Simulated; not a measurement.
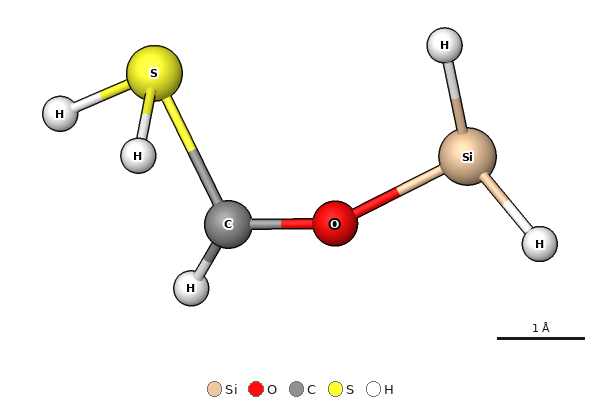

Figure 1. The structure as given in the input (ball-and-stick view, seen at a tilt). Bond lengths as drawn: C–H 1.10 Å, C–O 1.27 Å, C–S 1.94 Å, H–S 1.36 to 1.44 Å, H–Si 1.48 to 1.49 Å and O–Si 1.72 Å.

## Molecular dynamics of CH$_{5}$OSSi (charge +1) (part 1 of 3)

The run: molecular dynamics of CH$_{5}$OSSi, charge +1. Method and program: UKS PBE0-D4/def2-SVP.

It belongs to a series of runs on one base structure; here: dynamics from the highest image of the converged band.

The input:
```yaml
crystal:
  periodic: [false, false, false]
  atoms:
    - { symbol: Si, position_ang: [-0.291017, 1.716035, -1.2156] }
    - { symbol: O, position_ang: [-0.054068, 0.056506, -0.850664] }
    - { symbol: C, position_ang: [-0.074037, -0.939691, -0.065532] }
    - { symbol: S, position_ang: [-0.138105, -0.520581, 1.829583] }
    - { symbol: H, position_ang: [0.268223, 1.866098, -2.579767] }
    - { symbol: H, position_ang: [0.377758, 2.480141, -0.12419] }
    - { symbol: H, position_ang: [-0.59635, -1.875177, -0.306094] }
    - { symbol: H, position_ang: [1.012933, -1.009887, 1.108485] }
    - { symbol: H, position_ang: [-0.505336, -1.773455, 2.20378] }
total_charge: 1
magnetization:
  spin_polarized: true
basis:
  gaussian: { orbitals: def2-SVP }
hamiltonian:
  xc: pbe0
  dispersion: d4
md:
  timestep: 0.5
  n_steps: 200
  ensemble: nve
  temperature: 100.0
  initial_velocities: maxwell_boltzmann
  seed: 7064
```

Machine: 2 threads of Intel Xeon (Granite Rapids), 16 GiB of memory available, shared host.

Command:
```bash
dft run input.yaml --threads 2 --pin off --max-ram 3072MiB --backend cpu --events-out ev --progress --plain --runs-dir out
```

Log:
```
Engine: dft, x86_64-unknown-linux-gnu
Functional definition: PBE0
  parameter a = 0.25
  parameter kappa = 0.804
  parameter beta = 0.06672455060314922
  exchange = (1 - a)*pbe_x(kappa = kappa, mu = beta*pi^2/3) + a*exact_x
  correlation = pbe_c(beta = beta)
936 factors; integrals over basis functions are off by at most 3.1e-4 eV
mean field evaluation 1: about -21830.3646 eV, gradient 5.8e1 eV
mean field evaluation 2: about -21696.5091 eV, gradient 1.7e2 eV
mean field evaluation 4: about -21846.9576 eV, gradient 1.5e1 eV
mean field evaluation 8: about -21848.0265 eV, gradient 5.0e-1 eV
mean field evaluation 16: about -21848.0472 eV, gradient 6.3e-5 eV
mean field evaluation 32: about -21848.2871 eV, gradient 8.9e-1 eV
mean field -21848.31393515 eV, -802.9107277977 hartree, gradient 2.4e-5 eV, S^2 0.684180; 3 other end points of the search recorded, 0 dependent functions left out
the calculation of the forces begins
reference -21848.31396006 eV, -802.9107287133 hartree; 24, 24 occupied and 65, 65 virtual orbitals, 936 factors
md step     0: t =     0.00 fs  T =   100.0 K  F+E_penalty+E_count = -21848.46402120 eV  E_kin = 0.090482 eV  conserved = -21848.37353920 eV  (94 SCF iters)
these checks for a lower state are left out or cut short: starts, cluster_reference, orbital_swaps, neighbouring_geometries, increment
936 factors; integrals over basis functions are off by at most 3.0e-4 eV
mean field -21848.31252782 eV, -802.9106760794 hartree, gradient 1.7e-5 eV, S^2 0.681450; 0 other end points of the search recorded, 0 dependent functions left out
the calculation of the forces begins
reference -21848.31255273 eV, -802.9106769946 hartree; 24, 24 occupied and 65, 65 virtual orbitals, 936 factors
md step     1: t =     0.50 fs  T =    98.5 K  F+E_penalty+E_count = -21848.46264393 eV  E_kin = 0.089128 eV  conserved = -21848.37351558 eV  (30 SCF iters)
[... from here on the SCF iterations and repeated set-up lines of each step are left out, up to the last step ...]
md step     2: t =     1.00 fs  T =    94.3 K  F+E_penalty+E_count = -21848.45881521 eV  E_kin = 0.085349 eV  conserved = -21848.37346615 eV  (30 SCF iters)
md step     3: t =     1.50 fs  T =    88.3 K  F+E_penalty+E_count = -21848.45328528 eV  E_kin = 0.079882 eV  conserved = -21848.37340339 eV  (30 SCF iters)
md step     4: t =     2.00 fs  T =    81.4 K  F+E_penalty+E_count = -21848.44702000 eV  E_kin = 0.073678 eV  conserved = -21848.37334249 eV  (30 SCF iters)
md step     5: t =     2.50 fs  T =    74.8 K  F+E_penalty+E_count = -21848.44096418 eV  E_kin = 0.067667 eV  conserved = -21848.37329671 eV  (30 SCF iters)
md step     6: t =     3.00 fs  T =    69.1 K  F+E_penalty+E_count = -21848.43583546 eV  E_kin = 0.062562 eV  conserved = -21848.37327306 eV  (30 SCF iters)
md step     7: t =     3.50 fs  T =    64.9 K  F+E_penalty+E_count = -21848.43201259 eV  E_kin = 0.058742 eV  conserved = -21848.37327104 eV  (30 SCF iters)
md step     8: t =     4.00 fs  T =    62.2 K  F+E_penalty+E_count = -21848.42954082 eV  E_kin = 0.056257 eV  conserved = -21848.37328367 eV  (30 SCF iters)
md step     9: t =     4.50 fs  T =    60.7 K  F+E_penalty+E_count = -21848.42823288 eV  E_kin = 0.054931 eV  conserved = -21848.37330208 eV  (30 SCF iters)
md step    10: t =     5.00 fs  T =    60.2 K  F+E_penalty+E_count = -21848.42780673 eV  E_kin = 0.054488 eV  conserved = -21848.37331866 eV  (30 SCF iters)
md step    11: t =     5.50 fs  T =    60.4 K  F+E_penalty+E_count = -21848.42800417 eV  E_kin = 0.054675 eV  conserved = -21848.37332946 eV  (30 SCF iters)
md step    12: t =     6.00 fs  T =    61.1 K  F+E_penalty+E_count = -21848.42865472 eV  E_kin = 0.055320 eV  conserved = -21848.37333426 eV  (30 SCF iters)
md step    13: t =     6.50 fs  T =    62.3 K  F+E_penalty+E_count = -21848.42968154 eV  E_kin = 0.056347 eV  conserved = -21848.37333500 eV  (30 SCF iters)
md step    14: t =     7.00 fs  T =    63.8 K  F+E_penalty+E_count = -21848.43107111 eV  E_kin = 0.057737 eV  conserved = -21848.37333443 eV  (30 SCF iters)
md step    15: t =     7.50 fs  T =    65.8 K  F+E_penalty+E_count = -21848.43283442 eV  E_kin = 0.059501 eV  conserved = -21848.37333357 eV  (30 SCF iters)
md step    16: t =     8.00 fs  T =    68.1 K  F+E_penalty+E_count = -21848.43498896 eV  E_kin = 0.061658 eV  conserved = -21848.37333133 eV  (30 SCF iters)
md step    17: t =     8.50 fs  T =    71.0 K  F+E_penalty+E_count = -21848.43757560 eV  E_kin = 0.064251 eV  conserved = -21848.37332422 eV  (31 SCF iters)
md step    18: t =     9.00 fs  T =    74.5 K  F+E_penalty+E_count = -21848.44071464 eV  E_kin = 0.067408 eV  conserved = -21848.37330660 eV  (31 SCF iters)
md step    19: t =     9.50 fs  T =    78.9 K  F+E_penalty+E_count = -21848.44469390 eV  E_kin = 0.071422 eV  conserved = -21848.37327220 eV  (31 SCF iters)
md step    20: t =    10.00 fs  T =    84.9 K  F+E_penalty+E_count = -21848.45006982 eV  E_kin = 0.076854 eV  conserved = -21848.37321547 eV  (31 SCF iters)
md step    21: t =    10.50 fs  T =    93.5 K  F+E_penalty+E_count = -21848.45775708 eV  E_kin = 0.084624 eV  conserved = -21848.37313344 eV  (32 SCF iters)
md step    22: t =    11.00 fs  T =   106.2 K  F+E_penalty+E_count = -21848.46907790 eV  E_kin = 0.096050 eV  conserved = -21848.37302745 eV  (33 SCF iters)
md step    23: t =    11.50 fs  T =   124.7 K  F+E_penalty+E_count = -21848.48574626 eV  E_kin = 0.112843 eV  conserved = -21848.37290375 eV  (32 SCF iters)
md step    24: t =    12.00 fs  T =   151.4 K  F+E_penalty+E_count = -21848.50978075 eV  E_kin = 0.137011 eV  conserved = -21848.37277018 eV  (36 SCF iters)
md step    25: t =    12.50 fs  T =   188.7 K  F+E_penalty+E_count = -21848.54338986 eV  E_kin = 0.170761 eV  conserved = -21848.37262872 eV  (37 SCF iters)
md step    26: t =    13.00 fs  T =   239.2 K  F+E_penalty+E_count = -21848.58892841 eV  E_kin = 0.216455 eV  conserved = -21848.37247339 eV  (36 SCF iters)
md step    27: t =    13.50 fs  T =   305.7 K  F+E_penalty+E_count = -21848.64892500 eV  E_kin = 0.276602 eV  conserved = -21848.37232329 eV  (37 SCF iters)
md step    28: t =    14.00 fs  T =   390.8 K  F+E_penalty+E_count = -21848.72586237 eV  E_kin = 0.353632 eV  conserved = -21848.37223072 eV  (38 SCF iters)
md step    29: t =    14.50 fs  T =   496.6 K  F+E_penalty+E_count = -21848.82161328 eV  E_kin = 0.449376 eV  conserved = -21848.37223722 eV  (38 SCF iters)
md step    30: t =    15.00 fs  T =   623.9 K  F+E_penalty+E_count = -21848.93686258 eV  E_kin = 0.564486 eV  conserved = -21848.37237608 eV  (38 SCF iters, 3 dispersion substeps)
md step    31: t =    15.50 fs  T =   771.2 K  F+E_penalty+E_count = -21849.07045835 eV  E_kin = 0.697755 eV  conserved = -21848.37270376 eV  (38 SCF iters, 3 dispersion substeps)
md step    32: t =    16.00 fs  T =   934.6 K  F+E_penalty+E_count = -21849.21883597 eV  E_kin = 0.845628 eV  conserved = -21848.37320766 eV  (38 SCF iters, 3 dispersion substeps)
md step    33: t =    16.50 fs  T =  1107.9 K  F+E_penalty+E_count = -21849.37621223 eV  E_kin = 1.002473 eV  conserved = -21848.37373905 eV  (40 SCF iters, 3 dispersion substeps)
md step    34: t =    17.00 fs  T =  1284.8 K  F+E_penalty+E_count = -21849.53655672 eV  E_kin = 1.162545 eV  conserved = -21848.37401125 eV  (41 SCF iters, 3 dispersion substeps)
md step    35: t =    17.50 fs  T =  1462.7 K  F+E_penalty+E_count = -21849.69726106 eV  E_kin = 1.323467 eV  conserved = -21848.37379448 eV  (43 SCF iters, 3 dispersion substeps)
md step    36: t =    18.00 fs  T =  1645.1 K  F+E_penalty+E_count = -21849.86178784 eV  E_kin = 1.488489 eV  conserved = -21848.37329920 eV  (42 SCF iters, 3 dispersion substeps)
md step    37: t =    18.50 fs  T =  1838.2 K  F+E_penalty+E_count = -21850.03650187 eV  E_kin = 1.663204 eV  conserved = -21848.37329760 eV  (43 SCF iters, 3 dispersion substeps)
md step    38: t =    19.00 fs  T =  2040.5 K  F+E_penalty+E_count = -21850.22072886 eV  E_kin = 1.846252 eV  conserved = -21848.37447728 eV  (47 SCF iters, 3 dispersion substeps)
md step    39: t =    19.50 fs  T =  2234.8 K  F+E_penalty+E_count = -21850.39860780 eV  E_kin = 2.022055 eV  conserved = -21848.37655241 eV  (80 SCF iters, 3 dispersion substeps)
md step    40: t =    20.00 fs  T =  2392.2 K  F+E_penalty+E_count = -21850.54329263 eV  E_kin = 2.164517 eV  conserved = -21848.37877559 eV  (124 SCF iters, 3 dispersion substeps)
md step    41: t =    20.50 fs  T =  2485.5 K  F+E_penalty+E_count = -21850.62851995 eV  E_kin = 2.248910 eV  conserved = -21848.37961032 eV  (40 SCF iters, 3 dispersion substeps)
md step    42: t =    21.00 fs  T =  2502.7 K  F+E_penalty+E_count = -21850.64373109 eV  E_kin = 2.264451 eV  conserved = -21848.37928042 eV  (37 SCF iters, 3 dispersion substeps)
md step    43: t =    21.50 fs  T =  2450.3 K  F+E_penalty+E_count = -21850.59536649 eV  E_kin = 2.217117 eV  conserved = -21848.37824959 eV  (35 SCF iters, 3 dispersion substeps)
md step    44: t =    22.00 fs  T =  2345.6 K  F+E_penalty+E_count = -21850.49941178 eV  E_kin = 2.122386 eV  conserved = -21848.37702588 eV  (36 SCF iters, 3 dispersion substeps)
md step    45: t =    22.50 fs  T =  2208.7 K  F+E_penalty+E_count = -21850.37440403 eV  E_kin = 1.998479 eV  conserved = -21848.37592488 eV  (36 SCF iters, 3 dispersion substeps)
md step    46: t =    23.00 fs  T =  2057.8 K  F+E_penalty+E_count = -21850.23696243 eV  E_kin = 1.861896 eV  conserved = -21848.37506624 eV  (34 SCF iters, 3 dispersion substeps)
md step    47: t =    23.50 fs  T =  1906.9 K  F+E_penalty+E_count = -21850.09986044 eV  E_kin = 1.725418 eV  conserved = -21848.37444201 eV  (35 SCF iters, 3 dispersion substeps)
md step    48: t =    24.00 fs  T =  1766.2 K  F+E_penalty+E_count = -21849.97206713 eV  E_kin = 1.598080 eV  conserved = -21848.37398740 eV  (34 SCF iters, 3 dispersion substeps)
md step    49: t =    24.50 fs  T =  1642.8 K  F+E_penalty+E_count = -21849.86006212 eV  E_kin = 1.486414 eV  conserved = -21848.37364808 eV  (34 SCF iters, 3 dispersion substeps)
md step    50: t =    25.00 fs  T =  1542.3 K  F+E_penalty+E_count = -21849.76885579 eV  E_kin = 1.395471 eV  conserved = -21848.37338516 eV  (34 SCF iters, 3 dispersion substeps)
md step    51: t =    25.50 fs  T =  1469.2 K  F+E_penalty+E_count = -21849.70250160 eV  E_kin = 1.329323 eV  conserved = -21848.37317817 eV  (35 SCF iters, 3 dispersion substeps)
md step    52: t =    26.00 fs  T =  1427.1 K  F+E_penalty+E_count = -21849.66430808 eV  E_kin = 1.291282 eV  conserved = -21848.37302643 eV  (34 SCF iters, 3 dispersion substeps)
md step    53: t =    26.50 fs  T =  1418.9 K  F+E_penalty+E_count = -21849.65680835 eV  E_kin = 1.283854 eV  conserved = -21848.37295407 eV  (32 SCF iters, 3 dispersion substeps)
md step    54: t =    27.00 fs  T =  1446.0 K  F+E_penalty+E_count = -21849.68143380 eV  E_kin = 1.308409 eV  conserved = -21848.37302461 eV  (33 SCF iters, 3 dispersion substeps)
md step    55: t =    27.50 fs  T =  1507.8 K  F+E_penalty+E_count = -21849.73763006 eV  E_kin = 1.364271 eV  conserved = -21848.37335930 eV  (33 SCF iters, 3 dispersion substeps)
md step    56: t =    28.00 fs  T =  1599.1 K  F+E_penalty+E_count = -21849.82109641 eV  E_kin = 1.446916 eV  conserved = -21848.37418061 eV  (32 SCF iters, 3 dispersion substeps)
md step    57: t =    28.50 fs  T =  1706.8 K  F+E_penalty+E_count = -21849.92018288 eV  E_kin = 1.544374 eV  conserved = -21848.37580847 eV  (32 SCF iters, 3 dispersion substeps)
md step    58: t =    29.00 fs  T =  1804.8 K  F+E_penalty+E_count = -21850.01158763 eV  E_kin = 1.633057 eV  conserved = -21848.37853100 eV  (31 SCF iters, 3 dispersion substeps)
md step    59: t =    29.50 fs  T =  1851.9 K  F+E_penalty+E_count = -21850.05787748 eV  E_kin = 1.675662 eV  conserved = -21848.38221552 eV  (31 SCF iters, 3 dispersion substeps)
md step    60: t =    30.00 fs  T =  1798.1 K  F+E_penalty+E_count = -21850.01231727 eV  E_kin = 1.626941 eV  conserved = -21848.38537648 eV  (32 SCF iters, 3 dispersion substeps)
md step    61: t =    30.50 fs  T =  1613.4 K  F+E_penalty+E_count = -21849.84417348 eV  E_kin = 1.459828 eV  conserved = -21848.38434504 eV  (32 SCF iters, 3 dispersion substeps)
md step    62: t =    31.00 fs  T =  1343.8 K  F+E_penalty+E_count = -21849.59165151 eV  E_kin = 1.215900 eV  conserved = -21848.37575132 eV  (32 SCF iters, 3 dispersion substeps)
md step    63: t =    31.50 fs  T =  1142.8 K  F+E_penalty+E_count = -21849.39855081 eV  E_kin = 1.034036 eV  conserved = -21848.36451442 eV  (32 SCF iters, 3 dispersion substeps)
md step    64: t =    32.00 fs  T =  1179.0 K  F+E_penalty+E_count = -21849.43059746 eV  E_kin = 1.066784 eV  conserved = -21848.36381342 eV  (31 SCF iters, 3 dispersion substeps)
md step    65: t =    32.50 fs  T =  1459.7 K  F+E_penalty+E_count = -21849.69625936 eV  E_kin = 1.320726 eV  conserved = -21848.37553347 eV  (32 SCF iters, 3 dispersion substeps)
md step    66: t =    33.00 fs  T =  1809.9 K  F+E_penalty+E_count = -21850.02412072 eV  E_kin = 1.637632 eV  conserved = -21848.38648912 eV  (32 SCF iters, 3 dispersion substeps)
md step    67: t =    33.50 fs  T =  2045.6 K  F+E_penalty+E_count = -21850.23993015 eV  E_kin = 1.850935 eV  conserved = -21848.38899524 eV  (32 SCF iters, 3 dispersion substeps)
md step    68: t =    34.00 fs  T =  2098.7 K  F+E_penalty+E_count = -21850.28466017 eV  E_kin = 1.898952 eV  conserved = -21848.38570773 eV  (33 SCF iters, 3 dispersion substeps)
md step    69: t =    34.50 fs  T =  1999.0 K  F+E_penalty+E_count = -21850.18983771 eV  E_kin = 1.808758 eV  conserved = -21848.38107922 eV  (33 SCF iters, 3 dispersion substeps)
md step    70: t =    35.00 fs  T =  1810.4 K  F+E_penalty+E_count = -21850.01535549 eV  E_kin = 1.638064 eV  conserved = -21848.37729188 eV  (31 SCF iters, 3 dispersion substeps)
md step    71: t =    35.50 fs  T =  1591.0 K  F+E_penalty+E_count = -21849.81434132 eV  E_kin = 1.439575 eV  conserved = -21848.37476676 eV  (33 SCF iters, 3 dispersion substeps)
md step    72: t =    36.00 fs  T =  1381.9 K  F+E_penalty+E_count = -21849.62361545 eV  E_kin = 1.250352 eV  conserved = -21848.37326350 eV  (33 SCF iters, 3 dispersion substeps)
md step    73: t =    36.50 fs  T =  1207.5 K  F+E_penalty+E_count = -21849.46501298 eV  E_kin = 1.092594 eV  conserved = -21848.37241923 eV  (33 SCF iters, 3 dispersion substeps)
md step    74: t =    37.00 fs  T =  1081.7 K  F+E_penalty+E_count = -21849.35075559 eV  E_kin = 0.978768 eV  conserved = -21848.37198729 eV  (33 SCF iters, 3 dispersion substeps)
md step    75: t =    37.50 fs  T =  1011.8 K  F+E_penalty+E_count = -21849.28726111 eV  E_kin = 0.915454 eV  conserved = -21848.37180672 eV  (33 SCF iters, 3 dispersion substeps)
md step    76: t =    38.00 fs  T =  1000.7 K  F+E_penalty+E_count = -21849.27726887 eV  E_kin = 0.905472 eV  conserved = -21848.37179690 eV  (34 SCF iters, 3 dispersion substeps)
md step    77: t =    38.50 fs  T =  1048.8 K  F+E_penalty+E_count = -21849.32090349 eV  E_kin = 0.948973 eV  conserved = -21848.37193056 eV  (34 SCF iters, 3 dispersion substeps)
md step    78: t =    39.00 fs  T =  1153.5 K  F+E_penalty+E_count = -21849.41595906 eV  E_kin = 1.043741 eV  conserved = -21848.37221838 eV  (34 SCF iters, 3 dispersion substeps)
md step    79: t =    39.50 fs  T =  1309.8 K  F+E_penalty+E_count = -21849.55789081 eV  E_kin = 1.185160 eV  conserved = -21848.37273031 eV  (34 SCF iters, 3 dispersion substeps)
md step    80: t =    40.00 fs  T =  1509.0 K  F+E_penalty+E_count = -21849.73902911 eV  E_kin = 1.365413 eV  conserved = -21848.37361629 eV  (34 SCF iters, 3 dispersion substeps)
md step    81: t =    40.50 fs  T =  1736.8 K  F+E_penalty+E_count = -21849.94662534 eV  E_kin = 1.571484 eV  conserved = -21848.37514086 eV  (34 SCF iters, 3 dispersion substeps)
md step    82: t =    41.00 fs  T =  1967.9 K  F+E_penalty+E_count = -21850.15823745 eV  E_kin = 1.780592 eV  conserved = -21848.37764573 eV  (36 SCF iters, 3 dispersion substeps)
md step    83: t =    41.50 fs  T =  2161.6 K  F+E_penalty+E_count = -21850.33712995 eV  E_kin = 1.955838 eV  conserved = -21848.38129219 eV  (36 SCF iters, 3 dispersion substeps)
md step    84: t =    42.00 fs  T =  2262.1 K  F+E_penalty+E_count = -21850.43229389 eV  E_kin = 2.046794 eV  conserved = -21848.38549943 eV  (36 SCF iters, 3 dispersion substeps)
md step    85: t =    42.50 fs  T =  2212.6 K  F+E_penalty+E_count = -21850.38989716 eV  E_kin = 2.002009 eV  conserved = -21848.38788837 eV  (36 SCF iters, 3 dispersion substeps)
md step    86: t =    43.00 fs  T =  1996.0 K  F+E_penalty+E_count = -21850.19027746 eV  E_kin = 1.806040 eV  conserved = -21848.38423764 eV  (36 SCF iters, 3 dispersion substeps)
md step    87: t =    43.50 fs  T =  1693.0 K  F+E_penalty+E_count = -21849.90506707 eV  E_kin = 1.531862 eV  conserved = -21848.37320479 eV  (37 SCF iters, 3 dispersion substeps)
```

Cost: the PBE0-D4/def2-SVP dynamics run behind this (9 atoms in its input) took 5.8 min (wall time) on 2 threads of Intel Xeon 6975P-C (Granite Rapids). The machine was shared, so the time is rough. The program was a development build.
